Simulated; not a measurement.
# SiTe2 monolayer (2H): optical mode 2 E'' single part against strain, fitted and tested on a withheld row

System: SiTe2 monolayer (2H), 1 Si and 2 Te in the cell. From the study “SiTe2 monolayer (2H) under uniaxial strain along the armchair direction, normal to a, with the width clamped”.

Method: DFT PBE, scalar-relativistic, plane waves, PAW; PAW set soft_1. Settings shared by all rows: cutoff 420 eV, 15×15×1 k-mesh. The width is clamped, so the contraction across the strain that a free sheet shows is left out. These are harmonic frequencies at zero temperature: anharmonic shifts, linewidths and thermal expansion are left out. Spin-orbit coupling is left out, which can matter for the heavy elements here. The starting cell was built on a prototype and not taken from a measurement. Only the zone centre was solved, so an instability at another wavevector cannot show here.

Optical modes are counted from below at rest and tracked from member to member by their patterns, and modes that stay within 0.3 cm⁻¹ of each other stand once; the cell is clamped and the atoms are relaxed; all runs use 15×15×1 k points and Methfessel-Paxton smearing of 0.2 eV.

The table, with one value held back:

```
strain (%)  optical mode 2 E'' single part (cm⁻¹)
        -3                                  60.42
        -2                                      ?
        -1                                  54.25
         0                                  51.91
         1                                  50.41
         2                                  49.04
         3                                  47.06
         4                                  44.39
         5                                  41.05
```

Q: Choose a law, fit it, and give the withheld optical mode 2 E'' single part (strain = -2 %).

**Law.** A mode that keeps its pattern shifts smoothly with strain, linearly at first; a cubic holds the slope and its change. In symbols, ω = c0 + c1 x + c2 x² + c3 x³, x in %, with optical mode 2 E'' single part in cm⁻¹.

**Fit.** Least squares on 8 rows gives c0 = 52.1019, c1 = -1.7439, c2 = 0.18052 and c3 = -0.055007.

```
strain (%)  computed     fit  computed − fit
        -3     60.42  60.443          -0.023
        -1     54.25  54.081           0.169
         0     51.91  52.102          -0.192
         1     50.41  50.484          -0.074
         2     49.04  48.896           0.144
         3     47.06  47.010           0.050
         4     44.39  44.494          -0.104
         5     41.05  41.020           0.030
```

At zero strain the mode shifts by -1.74 cm⁻¹, or -3.35 %, for each percent of strain.

**Prediction.** At strain = -2 % the law predicts 56.752 cm⁻¹. The computed value is 57.37 cm⁻¹, 0.618 above the prediction (1.1 % of it). The row lies between fitted rows, so this is an interpolation. The miss is 5.4 times the rms residual of the fit, 0.115.

So the prediction fails: the law follows the fitted rows but not this one.

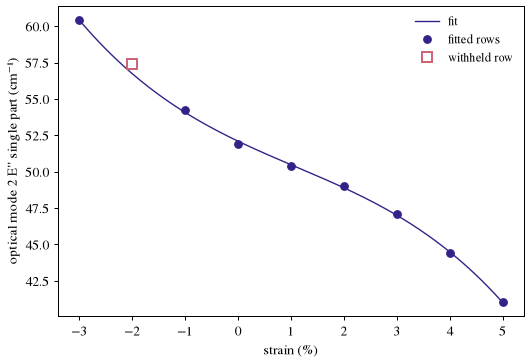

The rows, the fitted law and the withheld row.

Wall times in the study that this comes from, which may hold more runs than are used here (PBE, SiTe2, 3 atoms, k-mesh 15×15×1, cutoff 420 eV), all on 4 threads of Arm Neoverse V2, shared host:

| run | runs | wall time |
| --- | --- | --- |
| cell relaxation | 2 | 28 to 37 s each |
| DFPT phonons | 9 | 70 s to 2 min each |
| relaxation of atoms | 8 | 52 to 69 s each |

[Logs are printed without paths, hosts, clocks, repeated set-up lines and the standing remarks that a program may print on its own settings, such as how far it seeks lower states.]

[Hosts, paths, dates, database ids (printed as entryN), source tags and the programs' standing remarks are cut or masked in the printed files.]
